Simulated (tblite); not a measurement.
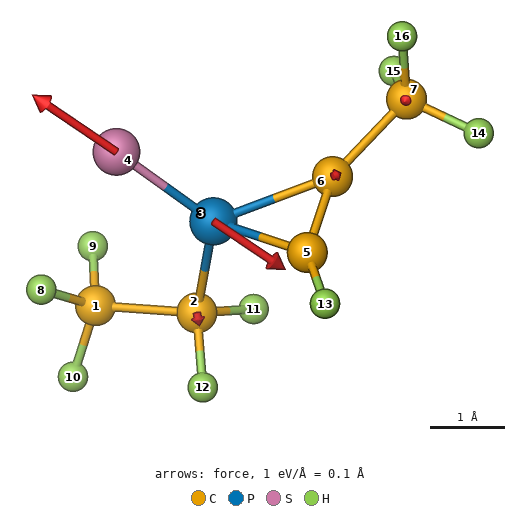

Starting geometry of C₅H₉PS with the computed forces as red arrows. Style: ball-and-stick. Shown from a free direction.

Theory: GFN2-xTB geometry optimisation, gas phase in tblite. 

Question: Is this structure relaxed? If not, where do the atoms go?

Answer: It isn't relaxed: the largest force vector, on S4, is 14.66 eV/Å. The final displacements have little in common with the starting forces (cosine between the two patterns 0.07). The atom that moves furthest after the best rigid fit is H16 (1.00 Å). Largest moves by element: H 1.00 Å, S 0.99 Å, P 0.51 Å, C 0.50 Å. Some distances before and after: P3–S4 1.719 → 1.941 Å, C6–C7 1.517 → 1.470 Å, C2–H12 1.135 → 1.094 Å, C2–P3 1.811 → 1.851 Å. Among the angles between lasting bonds that change: C6–C5–H13 149.9° → 140.0°, S4–P3–C6 116.7° → 126.1°, C2–P3–C6 120.4° → 111.0°. Among other motions, torsion angles change about C2–P3 by about 50°, C6–C7 by about 45°. Over 159 geometry steps the energy falls by 174.9 kJ/mol. The run took 0.87 s on 1 thread of Arm Neoverse V2 (shared host).
